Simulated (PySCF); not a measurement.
# C₃H₅BS: what the fields show

The calculation's input:

```
{"job": {"kind": "uv", "xc": "PBE0", "basis": "def2-SVPD", "nstates": 8, "ntriplets": 3}, "charge": 0, "multiplicity": 1}
C      1.955416    -0.961107    -0.290705
C      1.409819     0.057545     0.053147
B      0.670712     1.300929     0.458343
S     -1.092061     1.360840     0.416424
C     -1.578401    -0.310620    -0.141376
H      2.457304    -1.837051    -0.585921
H      1.222016     2.272126     0.802909
H     -1.416295    -1.016049     0.667674
H     -0.987514    -0.592135    -1.006400
H     -2.632113    -0.269821    -0.396622
```

Run with:

```sh
OMP_NUM_THREADS=1 python probes_run.py task.json out
```

Geometry: GFN2-xTB.

Level of theory: PySCF, PBE0/def2-SVPD, SCF density, gas phase.

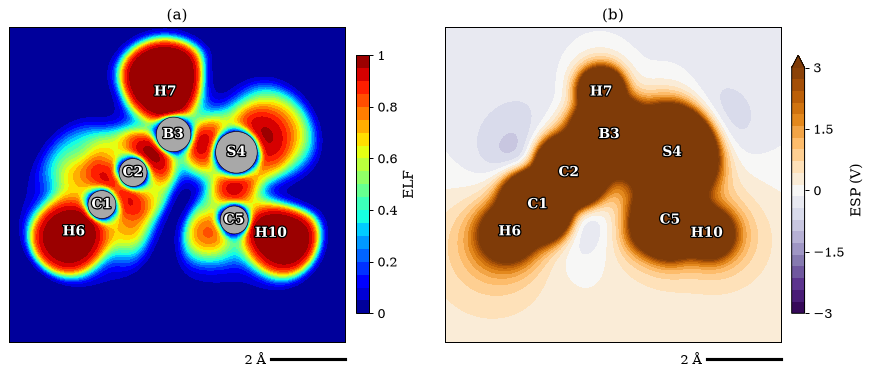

Figure 1. (a) electron localisation function; (b) molecular electrostatic potential on the plane of atoms C2, B3 and S4. Grey discs cover the atomic cores in the ELF map.

Read the bonding off the picture.

Answer. The plane passes through C, B, S and H nuclei.
C–C (1.21 Å): the ELF peaks at about 0.85 between the atoms (a short, multiple covalent bond).
C–B (1.50 Å): the ELF peaks at about 0.95 between the atoms (localised, covalent bonding).
B–S (1.76 Å): the ELF peaks at about 0.95 between the atoms; a covalent bond.
C–S (1.83 Å): the ELF peaks at about 0.95 between the atoms; a shared electron pair.
C–H (1.05 Å): the ELF climbs to about 1 towards the hydrogen, as it does in any bond to H (an ordinary covalent bond to hydrogen).
The ELF also peaks beside S4, away from the bonds: lone-pair regions.
In this plane, outside the dense part of the molecule, the potential is most negative (−0.8 V) near C2.

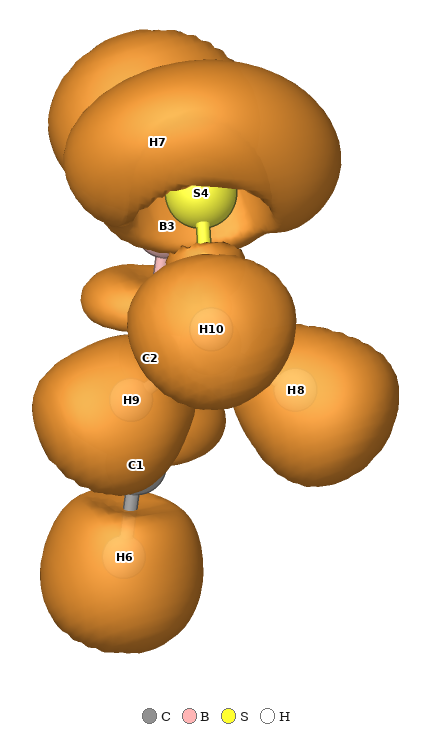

Figure 2. Isosurface of the ELF at 0.8 (orange), seen at an oblique angle. Only the valence region is drawn (cores and ρ < 0.01 e/Å³ removed).

What do the ELF domains correspond to?

Answer. The surface consists of one region between bonded B–C atoms (shared pairs), one region between bonded C–C atoms (shared pairs), one region between bonded C–S atoms (shared pairs), five regions around hydrogen nuclei and one region on S in which the atom's valence shell and bonds are merged.

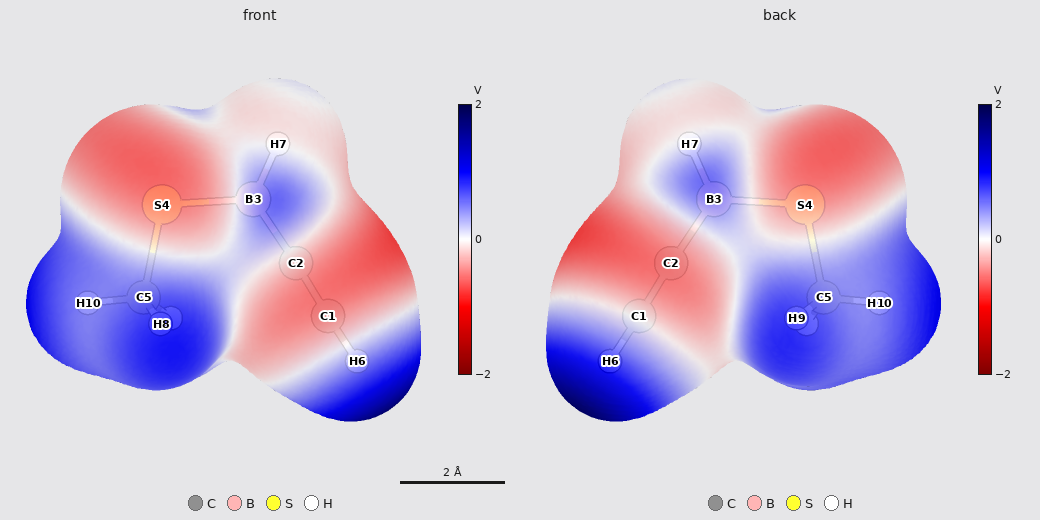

Figure 3. The molecular electrostatic potential painted on the density surface at 0.002 e/bohr³, seen from the front and from behind; the colour scale runs from red (negative) to blue (positive).

Which sites attract a positive test charge, and which a negative one?

Answer. A positive charge is drawn to the negative regions and a negative charge to the positive ones. The most negative region (about −0.7 V) lies over C1 and C2, the most positive (about +1.8 V) over H6.

How polar is the molecule by this calculation?

Answer. Its dipole moment is 2.17 D.

Timing: the TDDFT PBE0/def2-SVPD run behind this (10 atoms in its input) took 41 s on one thread of Intel Xeon at 2.5 GHz, with a peak memory of 0.56 GiB. The host was shared, so the time is rough.
